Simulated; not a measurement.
**Geometry relaxation, with input and output: SnH3O2**

- system: SnH3O2, multiplicity 2, SMILES [OH][SnH][OH]
- method: HF/STO-3G, UHF

The geometry comes from this level: PBE0-D4/def2-TZVP. Figures and captions count atoms from 1; the log counts them from 0 in places.

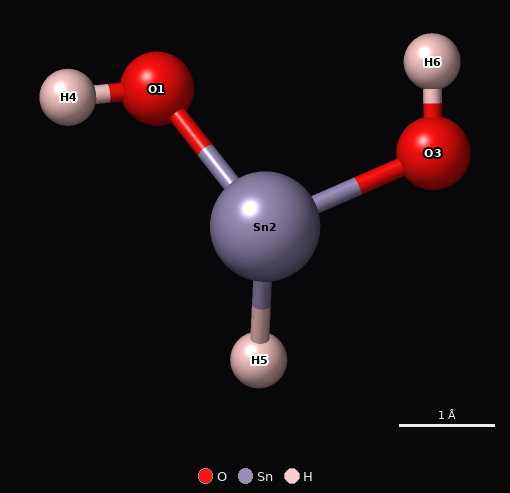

Figure 1. The starting structure (ball-and-stick view, seen on its broad side; atoms are numbered from 1 in the order of the input). Sticks mark near contacts.

**Input**
```yaml
crystal:
  periodic: [false, false, false]
  atoms:
    - {symbol: O, position_ang: [-1.248300, -0.684700, -0.233400]}
    - {symbol: Sn, position_ang: [0.417000, 0.302500, -0.639600]}
    - {symbol: O, position_ang: [1.413900, -0.038300, 1.016700]}
    - {symbol: H, position_ang: [-1.852000, -0.783400, -0.973600]}
    - {symbol: H, position_ang: [0.128600, 2.026100, -0.624300]}
    - {symbol: H, position_ang: [1.182700, -0.886000, 1.408100]}
basis:
  gaussian:
    orbitals: STO-3G
magnetization:
  spin_polarized: true
  initial_magnetization: 1
hamiltonian:
  xc: hf
relax:
  f_tol: 0.002
output: {orbitals: {seedname: orbitals}}
```

Machine: 1 thread of Arm Neoverse V1, 112 GiB of memory available, shared host.

Command:
```bash
dft run molecule.yaml --threads 1 --pin off --max-ram 3480MiB --events-out events.jsonl --progress --plain --runs-dir runs
```

**What the program printed**
```
The last accepted step is kept in runs//last_step.txt (removed where the run ends without a failure and the disk answers)
Functional definition: HF
  name "HF"
  exchange = exact_x
  correlation = 0
583 factors; integrals over basis functions are off by at most 1.5e-5 eV
mean field evaluation 1: about -166331.4187 eV, gradient 2.0e1 eV
mean field evaluation 2: about -166331.4943 eV, gradient 2.0e1 eV
mean field evaluation 4: about -166334.6243 eV, gradient 1.4e0 eV
mean field evaluation 8: about -166334.6748 eV, gradient 1.1e-3 eV
mean field -166334.67048293 eV, -6112.6863945585 hartree, gradient 1.4e-5 eV, S^2 0.757662; 0 other end points of the search recorded, 0 dependent functions left out
the calculation of the forces begins
reference -166334.67048293 eV, -6112.6863945585 hartree; 35, 34 occupied and 5, 6 virtual orbitals, 583 factors
relax step   1: F+E_penalty+E_count = -166334.67048293 eV  Δ(F+E_penalty+E_count) = +0.000e0 eV  max|allowed force component| = 1.884e0 eV/Å  Δτ_max = 0.0000 Å  (40 SCF iters, accepted)
these checks for a lower state are left out or cut short: starts, cluster_reference, orbital_swaps, neighbouring_geometries, increment
583 factors; integrals over basis functions are off by at most 1.8e-5 eV
mean field evaluation 16: about -166334.6664 eV, gradient 7.9e-4 eV
mean field -166334.77019406 eV, -6112.6900588751 hartree, gradient 2.4e-5 eV, S^2 0.755962; 0 other end points of the search recorded, 0 dependent functions left out
[... from here on the field's lines of each further geometry are left out, up to the last ...]
relax step   2: F+E_penalty+E_count = -166334.77019406 eV  Δ(F+E_penalty+E_count) = -9.971e-2 eV  max|allowed force component| = 2.195e0 eV/Å  Δτ_max = 0.1975 Å  (38 SCF iters, accepted)
relax step   3: F+E_penalty+E_count = -166334.88587253 eV  Δ(F+E_penalty+E_count) = -1.157e-1 eV  max|allowed force component| = 4.124e-1 eV/Å  Δτ_max = 0.0692 Å  (40 SCF iters, accepted)
relax step   4: F+E_penalty+E_count = -166334.89321229 eV  Δ(F+E_penalty+E_count) = -7.340e-3 eV  max|allowed force component| = 8.179e-2 eV/Å  Δτ_max = 0.0348 Å  (30 SCF iters, accepted)
relax step   5: F+E_penalty+E_count = -166334.85655074 eV  Δ(F+E_penalty+E_count) = +3.666e-2 eV  max|allowed force component| = 6.918e-1 eV/Å  Δτ_max = 0.0898 Å  (39 SCF iters, rejected (line search))
relax step   6: F+E_penalty+E_count = -166334.89538601 eV  Δ(F+E_penalty+E_count) = -2.174e-3 eV  max|allowed force component| = 1.370e-1 eV/Å  Δτ_max = 0.0442 Å  (30 SCF iters, accepted)
relax step   7: F+E_penalty+E_count = -166334.89662215 eV  Δ(F+E_penalty+E_count) = -1.236e-3 eV  max|allowed force component| = 2.269e-1 eV/Å  Δτ_max = 0.0490 Å  (40 SCF iters, accepted)
relax step   8: F+E_penalty+E_count = -166334.89754757 eV  Δ(F+E_penalty+E_count) = -9.254e-4 eV  max|allowed force component| = 1.298e-1 eV/Å  Δτ_max = 0.0229 Å  (31 SCF iters, accepted)
relax step   9: F+E_penalty+E_count = -166334.89820247 eV  Δ(F+E_penalty+E_count) = -6.549e-4 eV  max|allowed force component| = 5.915e-2 eV/Å  Δτ_max = 0.0358 Å  (30 SCF iters, accepted)
relax step  10: F+E_penalty+E_count = -166334.89832435 eV  Δ(F+E_penalty+E_count) = -1.219e-4 eV  max|allowed force component| = 3.273e-2 eV/Å  Δτ_max = 0.0084 Å  (33 SCF iters, accepted)
relax step  11: F+E_penalty+E_count = -166334.89836986 eV  Δ(F+E_penalty+E_count) = -4.552e-5 eV  max|allowed force component| = 1.057e-2 eV/Å  Δτ_max = 0.0109 Å  (32 SCF iters, accepted)
relax step  12: F+E_penalty+E_count = -166334.89836376 eV  Δ(F+E_penalty+E_count) = +6.102e-6 eV  max|allowed force component| = 1.285e-2 eV/Å  Δτ_max = 0.0070 Å  (33 SCF iters, rejected (line search))
relax step  13: F+E_penalty+E_count = -166334.89838078 eV  Δ(F+E_penalty+E_count) = -1.092e-5 eV  max|allowed force component| = 2.382e-3 eV/Å  Δτ_max = 0.0033 Å  (33 SCF iters, accepted)
the calculation of the forces begins
reference -166334.89838143 eV, -6112.6947696740 hartree; 35, 34 occupied and 5, 6 virtual orbitals, 583 factors
relax step  14: F+E_penalty+E_count = -166334.89838143 eV  Δ(F+E_penalty+E_count) = -6.495e-7 eV  max|allowed force component| = 1.861e-3 eV/Å  Δτ_max = 0.0014 Å  (34 SCF iters, accepted)
583 factors; integrals over basis functions are off by at most 1.7e-5 eV
mean field evaluation 128: about -166334.8984 eV, gradient 2.3e-5 eV
```

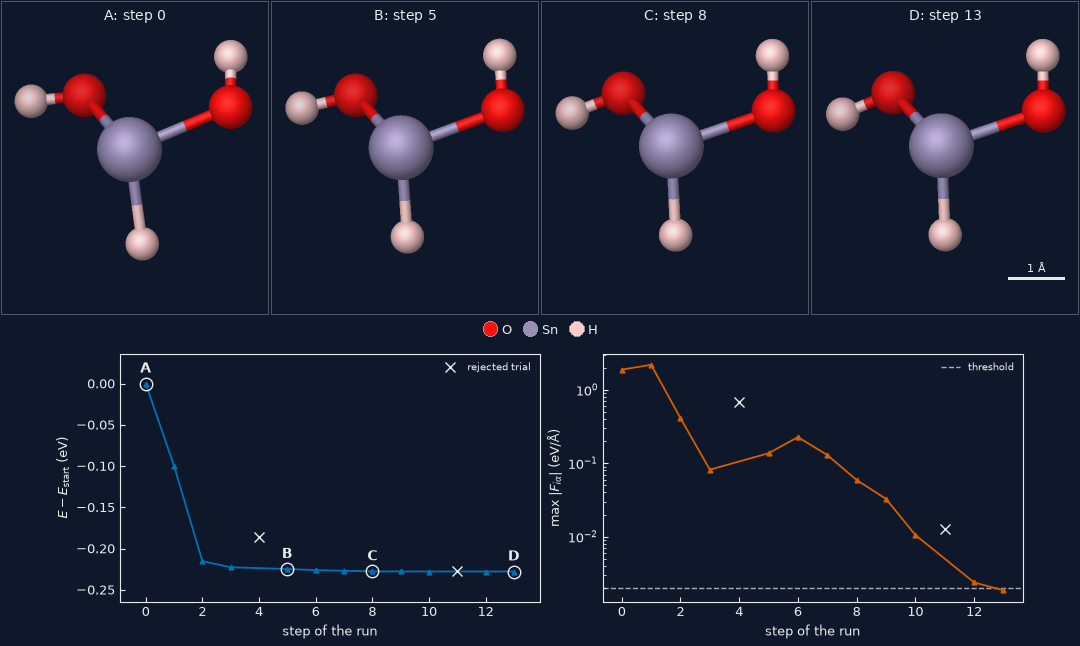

Figure 2. Frames of the relaxation (ball-and-stick view, seen at a tilt) above the curves, on which the letters mark them (the first geometry is step 0 here and step 1 in the log).

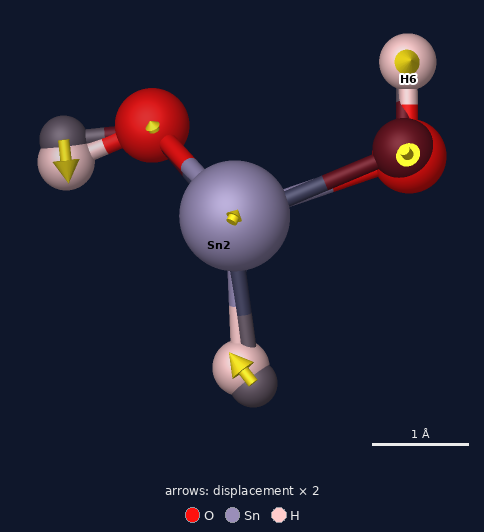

Figure 3. Start (faint) and end (solid) with the displacements as yellow arrows, magnified 2 times (ball-and-stick view, seen at a tilt). The two geometries are laid on each other by the best rigid fit. Over 13 geometry steps the energy falls by 0.228 eV. The largest force component goes from 1.9 to 0.0019 eV/Å. The line search rejected the trial steps at points 4, 11 (counted from 0) and went back. H4 moves most after the best rigid fit: 0.23 Å. By element the largest moves are H 0.23 Å, O 0.18 Å, Sn 0.08 Å. Among the contacts that change: Sn2–H5 1.748 → 1.638 Å, O1–Sn2 1.978 → 1.946 Å, O1–H4 0.960 → 0.988 Å, Sn2–O3 1.963 → 1.941 Å. Among the angles that change: Sn2–O1–H4 115.0° → 108.5°, Sn2–O3–H6 112.0° → 108.0°, O1–Sn2–H5 110.6° → 108.5°. (Atoms are counted from 1 in the order of the input.)

```
mean field -166334.89838143 eV, -6112.6947696740 hartree, gradient 1.2e-5 eV, S^2 0.757048; 1 other end points of the search recorded, 0 dependent functions left out
the calculation of the forces begins
reference -166334.89838143 eV, -6112.6947696740 hartree; 35, 34 occupied and 5, 6 virtual orbitals, 583 factors
Total energy: -166334.89838143 eV, -6112.6947696740 hartree
Atom 0 at    -1.233008    -0.737146    -0.255794 Å, force     0.000051    -0.000122     0.000158 eV/Å
Atom 1 at     0.414940     0.244818    -0.582028 Å, force     0.000036     0.001761    -0.001561 eV/Å
Atom 2 at     1.314052     0.051360     1.127314 Å, force    -0.000333    -0.001861    -0.000208 eV/Å
Atom 3 at    -1.859675    -0.551443    -0.996416 Å, force    -0.000323     0.000002     0.000036 eV/Å
Atom 4 at     0.056571     1.839263    -0.686000 Å, force    -0.000193    -0.000277    -0.000099 eV/Å
Atom 5 at     1.349020    -0.910652     1.346824 Å, force     0.000763     0.000497     0.001675 eV/Å
Dipole moment:     0.086954    -0.085241    -0.586001 e Å
```

**Trajectory as extended XYZ (Å, eV, eV/Å), 14 frames, from step=1 to step=14**
```
6
Properties=species:S:1:pos:R:3:forces:R:3 step=1 energy=-166334.67048
O    -1.2483   -0.6847   -0.2334    1.8471   0.5945   1.5833
Sn    0.4170    0.3025   -0.6396   -0.8834   0.7391   0.7812
O     1.4139   -0.0383    1.0167    0.2275   1.8844  -1.1218
H    -1.8520   -0.7834   -0.9736   -0.7993   0.0628  -1.6031
H     0.1286    2.0261   -0.6243    0.2208  -1.7471   0.0146
H     1.1827   -0.8860    1.4081   -0.6127  -1.5337   0.3457
6
Properties=species:S:1:pos:R:3:forces:R:3 step=2 energy=-166334.77019
O    -1.2315   -0.6286   -0.1781   -0.5159  -0.2537  -0.2148
Sn    0.3918    0.3241   -0.6068    0.5809  -1.7995  -0.3091
O     1.3825    0.0277    1.0217    0.1129  -0.4565   0.4330
H    -1.7772   -0.7243   -0.9996    0.0893   0.0030   0.2526
H     0.1065    1.8304   -0.6089   -0.4114   2.1953  -0.0970
H     1.1698   -0.8931    1.3256    0.1442   0.3115  -0.0647
6
Properties=species:S:1:pos:R:3:forces:R:3 step=3 energy=-166334.88587
O    -1.2351   -0.6592   -0.1922   -0.0717  -0.0307   0.0243
Sn    0.4000    0.3065   -0.6028    0.1157  -0.4124  -0.0706
O     1.3961    0.0098    1.0351    0.0261   0.0858   0.0663
H    -1.8002   -0.7115   -0.9997    0.0149   0.0237   0.0001
H     0.0929    1.8921   -0.6371   -0.0848   0.3964   0.0003
H     1.1882   -0.9015    1.3507   -0.0002  -0.0629  -0.0205
6
Properties=species:S:1:pos:R:3:forces:R:3 step=4 energy=-166334.89321
O    -1.2403   -0.6679   -0.1959   -0.0098  -0.0132  -0.0173
Sn    0.4052    0.2860   -0.6026   -0.0016   0.0656   0.0396
O     1.3770    0.0237    1.0586   -0.0327  -0.0818   0.0149
H    -1.8088   -0.6894   -1.0027   -0.0090   0.0103   0.0036
H     0.0877    1.8944   -0.6467    0.0090  -0.0473  -0.0257
H     1.2210   -0.9106    1.3431    0.0441   0.0663  -0.0151
6
Properties=species:S:1:pos:R:3:forces:R:3 step=5 energy=-166334.85655 accepted=F
O    -1.2368   -0.6860   -0.2106   -0.0384   0.0673   0.1132
Sn    0.3940    0.3216   -0.5485    0.0781  -0.5862  -0.4113
O     1.3529    0.0000    1.1065    0.0465   0.6918   0.1011
H    -1.8238   -0.6582   -1.0038    0.0762   0.0715  -0.0255
H     0.0662    1.9086   -0.7327   -0.0298   0.0865   0.3141
H     1.2895   -0.9499    1.3431   -0.1326  -0.3309  -0.0916
6
Properties=species:S:1:pos:R:3:forces:R:3 step=6 energy=-166334.89539
O    -1.2446   -0.6792   -0.2058   -0.0294   0.0014  -0.0299
Sn    0.4036    0.2806   -0.5903    0.0082   0.0012  -0.0088
O     1.3572    0.0320    1.0836   -0.0333  -0.1191   0.0319
H    -1.8222   -0.6637   -1.0072    0.0272   0.0170   0.0300
H     0.0839    1.8864   -0.6655   -0.0007  -0.0374   0.0145
H     1.2640   -0.9199    1.3391    0.0280   0.1370  -0.0379
6
Properties=species:S:1:pos:R:3:forces:R:3 step=7 energy=-166334.89662
O    -1.2490   -0.6921   -0.2205   -0.0673   0.0001  -0.0705
Sn    0.4046    0.2680   -0.5818    0.0041  -0.0456  -0.0212
O     1.3344    0.0423    1.1085   -0.0168  -0.2068   0.0490
H    -1.8388   -0.6286   -1.0122    0.0791   0.0151   0.0792
H     0.0778    1.8686   -0.6774   -0.0072   0.0103   0.0177
H     1.3129   -0.9220    1.3374    0.0081   0.2269  -0.0542
6
Properties=species:S:1:pos:R:3:forces:R:3 step=8 energy=-166334.89755
O    -1.2436   -0.7040   -0.2276    0.0195  -0.0089   0.0301
Sn    0.4072    0.2615   -0.5829    0.0191  -0.0256  -0.0027
O     1.3249    0.0443    1.1141    0.0072  -0.1127   0.0324
H    -1.8409   -0.6064   -1.0069   -0.0426   0.0090  -0.0406
H     0.0714    1.8605   -0.6807   -0.0047   0.0084   0.0102
H     1.3229   -0.9196    1.3379    0.0016   0.1298  -0.0295
6
Properties=species:S:1:pos:R:3:forces:R:3 step=9 energy=-166334.89820
O    -1.2404   -0.7241   -0.2443   -0.0588   0.0036  -0.0526
Sn    0.4101    0.2490   -0.5813    0.0257   0.0149  -0.0115
O     1.3216    0.0500    1.1209   -0.0072  -0.0259   0.0046
H    -1.8539   -0.5731   -1.0051    0.0414  -0.0102   0.0591
H     0.0638    1.8462   -0.6809   -0.0061   0.0008  -0.0027
H     1.3407   -0.9118    1.3445    0.0051   0.0169   0.0031
6
Properties=species:S:1:pos:R:3:forces:R:3 step=10 energy=-166334.89832
O    -1.2383   -0.7279   -0.2481   -0.0249   0.0051  -0.0326
Sn    0.4123    0.2475   -0.5816    0.0024   0.0004   0.0006
O     1.3174    0.0500    1.1242   -0.0021   0.0080  -0.0029
H    -1.8561   -0.5654   -1.0024    0.0242  -0.0052   0.0327
H     0.0609    1.8436   -0.6834   -0.0008   0.0004  -0.0009
H     1.3458   -0.9117    1.3452    0.0012  -0.0087   0.0031
6
Properties=species:S:1:pos:R:3:forces:R:3 step=11 energy=-166334.89837
O    -1.2355   -0.7349   -0.2537   -0.0037   0.0071  -0.0106
Sn    0.4135    0.2454   -0.5815    0.0007  -0.0027  -0.0020
O     1.3143    0.0511    1.1267    0.0005   0.0073   0.0011
H    -1.8591   -0.5555   -0.9987    0.0061  -0.0024   0.0100
H     0.0588    1.8407   -0.6852   -0.0033  -0.0016   0.0003
H     1.3498   -0.9107    1.3464   -0.0004  -0.0077   0.0012
6
Properties=species:S:1:pos:R:3:forces:R:3 step=12 energy=-166334.89836 accepted=F
O    -1.2331   -0.7372   -0.2569    0.0070  -0.0045   0.0018
Sn    0.4159    0.2434   -0.5826   -0.0128   0.0040   0.0027
O     1.3139    0.0517    1.1273    0.0028  -0.0074   0.0041
H    -1.8601   -0.5490   -0.9965   -0.0018   0.0008  -0.0026
H     0.0549    1.8373   -0.6854    0.0050   0.0027  -0.0046
H     1.3505   -0.9101    1.3479   -0.0001   0.0044  -0.0014
6
Properties=species:S:1:pos:R:3:forces:R:3 step=13 energy=-166334.89838
O    -1.2333   -0.7364   -0.2552    0.0024  -0.0002   0.0013
Sn    0.4148    0.2451   -0.5823   -0.0009  -0.0001   0.0006
O     1.3147    0.0511    1.1265    0.0002  -0.0003   0.0011
H    -1.8594   -0.5528   -0.9968   -0.0014   0.0006  -0.0014
H     0.0569    1.8398   -0.6855    0.0000  -0.0004  -0.0006
H     1.3482   -0.9106    1.3472   -0.0002   0.0003  -0.0010
6
Properties=species:S:1:pos:R:3:forces:R:3 step=14 energy=-166334.89838
O    -1.2330   -0.7371   -0.2558    0.0001  -0.0001   0.0002
Sn    0.4149    0.2448   -0.5820    0.0000   0.0018  -0.0016
O     1.3141    0.0514    1.1273   -0.0003  -0.0019  -0.0002
H    -1.8597   -0.5514   -0.9964   -0.0003   0.0000   0.0000
H     0.0566    1.8393   -0.6860   -0.0002  -0.0003  -0.0001
H     1.3490   -0.9107    1.3468    0.0008   0.0005   0.0017
```

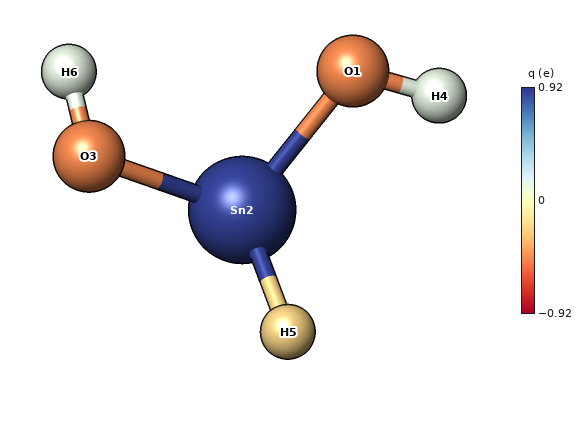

Figure 4. Mulliken charges, as the colour of each atom (ball-and-stick view, seen on its broad side; atoms are numbered from 1 in the order of the input; Mulliken charges depend strongly on the basis). By element: O −0.46, Sn +0.88 and H −0.20 to +0.13 e.

**Results in brief**

```csv
quantity,value
outcome,converged
total energy,−6112.694770 hartree
basis functions,40
largest force,0.002 eV/Å
⟨S²⟩,0.757
SCF solution under orbital rotations,stable
HOMO (either spin),−5.54 eV
LUMO (either spin),4.57 eV
dipole moment,2.87 D
wall time,22 s
peak memory,0.12 GiB
```
